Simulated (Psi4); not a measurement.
# CH₆AlNO: single-point calculation

CH₆AlNO, SMILES [CH3][Al]([NH2])[OH], computed with B3LYP/6-31G, RKS (Psi4 1.11).

The geometry comes from this level: PBE0-D4/def2-TZVP.

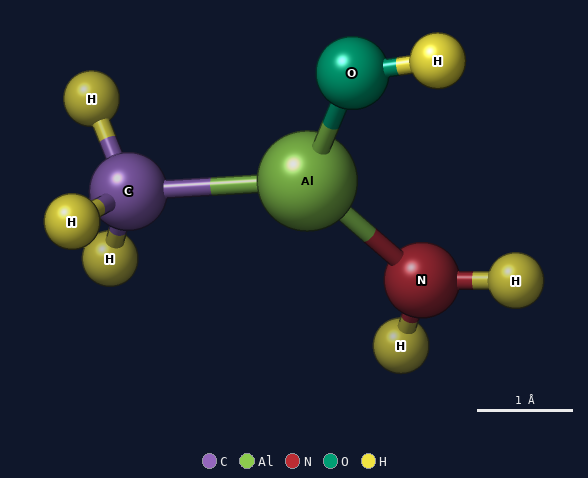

Fig. 1: The structure (ball-and-stick view, seen at a tilt). Sticks mark near contacts. Bond lengths as drawn: Al–C 1.94 Å, Al–N 1.77 Å, Al–O 1.70 Å, C–H 1.09 Å, H–N 1.01 Å and H–O 0.95 Å.

**Input (calc.py)**
```python
import psi4

psi4.set_memory('1600 MB')
psi4.set_num_threads(1)
psi4.core.set_output_file('ch6alno.out', False)

mol = psi4.geometry("""
0 1
C     -1.256300     1.059400    -0.079900
Al     0.360100    -0.011800    -0.153900
N      0.497500    -1.553400     0.706800
O      1.665800     0.571500    -1.074400
H     -1.627800     1.276900    -1.085300
H     -1.064700     2.023600     0.399900
H     -2.058000     0.565600     0.474700
H     -0.239800    -1.950800     1.265800
H      1.301300    -2.159000     0.719500
H      2.504900     0.126700    -1.170100
symmetry c1
""")

psi4.set_options({
    'reference': 'rks',
    'puream': True,
    'scf_type': 'pk',
    'dft_radial_points': 99,
    'dft_spherical_points': 590,
})

energy_value = psi4.energy("b3lyp/6-31G")
print(f'total energy {energy_value:.8f} hartree = {energy_value * 27.211386:.5f} eV')
for k, v in sorted(psi4.core.scalar_variables().items()):
    print(f'{k:45s} {v:18.10f}')
```

Hardware: 1 thread of Intel Xeon @ 2.90GHz (Ice Lake), 12 GiB of memory available, shared host.

Launched with:
```bash
python calc.py
```

**Output**
```
=> Loading Basis Set <=

    Name: 6-31G
    Role: ORBITAL
    Keyword: BASIS

         ---------------------------------------------------------
                                   SCF
                              RKS Reference
                        1 Threads,   1525 MiB Core
         ---------------------------------------------------------

  ==> Geometry <==

    Molecular point group: c1
    Full point group: C1

    Geometry (in Angstrom), charge = 0, multiplicity = 1:

       Center              X                  Y                   Z               Mass
    ------------   -----------------  -----------------  -----------------  -----------------
         C           -1.616945274190     1.063862146547     0.077239086434    12.000000000000
         AL          -0.000545274190    -0.007337853453     0.003239086434    26.981538530000
         N            0.136854725810    -1.548937853453     0.863939086434    14.003074004430
         O            1.305154725810     0.575962146547    -0.917260913566    15.994914619570
         H           -1.988445274190     1.281362146547    -0.928160913566     1.007825032230
         H           -1.425345274190     2.028062146547     0.557039086434     1.007825032230
         H           -2.418645274190     0.570062146547     0.631839086434     1.007825032230
         H           -0.600445274190    -1.946337853453     1.422939086434     1.007825032230
         H            0.940654725810    -2.154537853453     0.876639086434     1.007825032230
         H            2.144254725810     0.131162146547    -1.012960913566     1.007825032230

  Running in c1 symmetry.

  Rotational constants: A =      0.20665  B =      0.18084  C =      0.09819 [cm^-1]
  Rotational constants: A =   6195.34407  B =   5421.47523  C =   2943.59883 [MHz]
  Nuclear repulsion =  157.806078875420610

  Charge       = 0
  Multiplicity = 1
  Electrons    = 40
  Nalpha       = 20
  Nbeta        = 20

  ==> Algorithm <==

  SCF Algorithm Type is PK.
  DIIS enabled.
  MOM disabled.
  Fractional occupation disabled.
  Guess Type is SAD.
  Energy threshold   = 1.00e-06
  Density threshold  = 1.00e-06
  Integral threshold = 1.00e-12

  ==> Primary Basis <==

  Basis Set: 6-31G
    Blend: 6-31G
    Number of shells: 34
    Number of basis functions: 52
    Number of Cartesian functions: 52
    Spherical Harmonics?: true
    Max angular momentum: 1

  ==> DFT Potential <==

   => LibXC <=

    Version 7.1.2

   => Composite Functional: B3LYP <=

    B3LYP Hyb-GGA Exchange-Correlation Functional

    Deriv               =              1
    GGA                 =           TRUE
    Meta                =          FALSE

    Exchange Hybrid     =           TRUE
    MP2 Hybrid          =          FALSE

   => Exchange Functionals <=

    0.0800   Slater exchange
    0.7200         Becke 88

   => Exact (HF) Exchange <=

    0.2000               HF

   => Correlation Functionals <=

    0.1900   Vosko, Wilk & Nusair (VWN5_RPA)
    0.8100   Lee, Yang & Parr

   => LibXC Density Thresholds  <==

    XC_HYB_GGA_XC_B3LYP:  1.00E-15

   => Molecular Quadrature <=

    Radial Scheme          =       TREUTLER
    Pruning Scheme         =           NONE
    Nuclear Scheme         =       TREUTLER

    Blocking Scheme        =         OCTREE
    BS radius alpha        =              1
    Pruning alpha          =              1
    Radial Points          =             99
    Spherical Points       =            590
    Total Points           =         555423
    Total Blocks           =           3906
    Max Points             =            256
    Max Functions          =             51
    Weights Tolerance      =       1.00E-15

  ==> Integral Setup <==

  Using in-core PK algorithm.
   Calculation information:
      Number of atoms:                  10
      Number of AO shells:              34
      Number of primitives:             92
      Number of atomic orbitals:        52
      Number of basis functions:        52

      Integral cutoff                 1.00e-12
      Number of threads:                 1

  Performing in-core PK
  Using 1900262 doubles for integral storage.
  We computed 159130 shell quartets total.
  Whereas there are 177310 unique shell quartets.

  ==> DiskJK: Disk-Based J/K Matrices <==

    J tasked:                  Yes
    K tasked:                  Yes
    wK tasked:                  No
    Memory [MiB]:              475
    Schwarz Cutoff:          1E-12

  Cached 100.0% of DFT collocation blocks in 0.653 [GiB].

  Minimum eigenvalue in the overlap matrix is 1.8625351201E-02.
  Reciprocal condition number of the overlap matrix is 3.9112292822E-03.
    Using symmetric orthogonalization.

  ==> Pre-Iterations <==

  SCF Guess: Superposition of Atomic Densities via on-the-fly atomic UHF (no occupation information).

   -------------------------
    Irrep   Nso     Nmo
   -------------------------
     A         52      52
   -------------------------
    Total      52      52
   -------------------------

  ==> Iterations <==

                        Total Energy        Delta E     RMS |[F,P]|

   @RKS iter SAD:  -413.29033353790669   -4.13290e+02   0.00000e+00
   @RKS iter   1:  -413.47668478659227   -1.86351e-01   2.38868e-02 DIIS/ADIIS
   @RKS iter   2:  -412.66008096003122    8.16604e-01   3.35849e-02 DIIS/ADIIS
   @RKS iter   3:  -414.14378553068212   -1.48370e+00   3.45087e-03 DIIS/ADIIS
   @RKS iter   4:  -414.15577831660886   -1.19928e-02   1.96429e-03 DIIS/ADIIS
   @RKS iter   5:  -414.16072834799286   -4.95003e-03   3.41213e-04 DIIS/ADIIS
   @RKS iter   6:  -414.16087353610675   -1.45188e-04   9.24765e-05 DIIS
   @RKS iter   7:  -414.16088323188501   -9.69578e-06   1.38030e-05 DIIS
   @RKS iter   8:  -414.16088349086073   -2.58976e-07   1.42356e-06 DIIS
   @RKS iter   9:  -414.16088349408000   -3.21927e-09   1.48156e-07 DIIS
  Energy and wave function converged.

  ==> Post-Iterations <==

   Electrons on quadrature grid:
      Ntotal   =   39.9999997854 ; deviation = -2.146e-07

    Orbital Energies [Eh]
    ---------------------

    Doubly Occupied:

       1A    -56.033785     2A    -19.111250     3A    -14.292627
       4A    -10.144079     5A     -4.133867     6A     -2.688734
       7A     -2.685885     8A     -2.683733     9A     -0.964215
      10A     -0.821142    11A     -0.672344    12A     -0.491054
      13A     -0.473749    14A     -0.418233    15A     -0.385556
      16A     -0.382914    17A     -0.307771    18A     -0.302245
      19A     -0.294936    20A     -0.246731

    Virtual:

      21A      0.006709    22A      0.025882    23A      0.062593
      24A      0.080501    25A      0.139693    26A      0.150839
      27A      0.153504    28A      0.177852    29A      0.181289
      30A      0.213181    31A      0.232183    32A      0.269902
      33A      0.372801    34A      0.379179    35A      0.595875
      36A      0.648184    37A      0.687386    38A      0.748238
      39A      0.851022    40A      0.899647    41A      0.928325
      42A      0.940864    43A      0.946790    44A      0.955428
      45A      0.963680    46A      0.977978    47A      0.998550
      48A      1.073514    49A      1.179241    50A      1.231884
      51A      1.336933    52A      1.531547

    Final Occupation by Irrep:
              A
    DOCC [    20 ]
    NA   [    20 ]
    NB   [    20 ]

  @RKS Final Energy:  -414.16088349408000

   => Energetics <=

    Nuclear Repulsion Energy =            157.8060788754206101
    One-Electron Energy =                -884.5775568026724613
    Two-Electron Energy =                 346.5253131206559942
    DFT Exchange-Correlation Energy =     -33.9147186874841040
    Empirical Dispersion Energy =           0.0000000000000000
    VV10 Nonlocal Energy =                  0.0000000000000000
    Total Energy =                       -414.1608834940799966

Computation Completed

Properties will be evaluated at   0.000000,   0.000000,   0.000000 [a0]

Properties computed using the SCF density matrix

 Multipole Moments:

 ------------------------------------------------------------------------------------
     Multipole            Electronic (a.u.)      Nuclear  (a.u.)        Total (a.u.)
 ------------------------------------------------------------------------------------

 L = 1.  Multiply by 2.5417464519 to convert [e a0] to [Debye]
 Dipole X            :          3.2743773           -3.1322418            0.1421355
 Dipole Y            :         -0.7504022           -0.0705135           -0.8209157
 Dipole Z            :         -1.0046791            1.4406581            0.4359790
 Magnitude           :                                                    0.9403100

 ------------------------------------------------------------------------------------

	total time  =         12 seconds =       0.20 minutes
```

**Standard output**
```
total energy -414.16088349 hartree = -11269.89167 eV
CURRENT ENERGY                                   -414.1608834941
CURRENT REFERENCE ENERGY                         -414.1608834941
DD SOLVATION ENERGY                                 0.0000000000
DFT FUNCTIONAL TOTAL ENERGY                      -414.1608834941
DFT TOTAL ENERGY                                 -414.1608834941
DFT VV10 ENERGY                                     0.0000000000
DFT XC ENERGY                                     -33.9147186875
GRID ELECTRONS ALPHA                               19.9999998927
GRID ELECTRONS BETA                                19.9999998927
GRID ELECTRONS TOTAL                               39.9999997854
NUCLEAR REPULSION ENERGY                          157.8060788754
ONE-ELECTRON ENERGY                              -884.5775568027
PCM POLARIZATION ENERGY                             0.0000000000
PE ENERGY                                           0.0000000000
SCF ITERATION ENERGY                             -414.1608834941
SCF ITERATIONS                                      9.0000000000
SCF TOTAL ENERGY                                 -414.1608834941
TWO-ELECTRON ENERGY                               346.5253131207
XC GRID RADIAL POINTS                              99.0000000000
XC GRID SPHERICAL POINTS                          590.0000000000
XC GRID TOTAL POINTS                           555423.0000000000
```

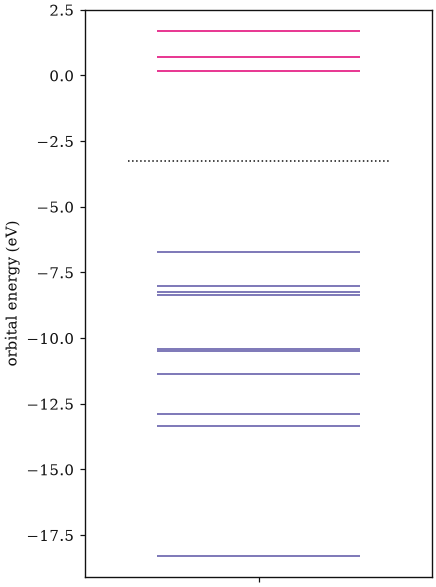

Fig. 2: Orbital energies near the frontier; the dotted line parts filled from empty levels, and levels within 0.02 eV of each other stand side by side. Highest filled −6.71 eV, lowest empty 0.18 eV, 6.89 eV apart.

**Summary**

```json
{"quantity": "outcome", "value": "converged"}
{"quantity": "total energy", "value": "−414.160883 hartree"}
{"quantity": "basis functions", "value": "52"}
{"quantity": "HOMO", "value": "−6.71 eV"}
{"quantity": "LUMO", "value": "0.18 eV"}
{"quantity": "dipole moment", "value": "2.39 D"}
{"quantity": "wall time", "value": "14 s"}
{"quantity": "peak memory", "value": "0.94 GiB"}
```
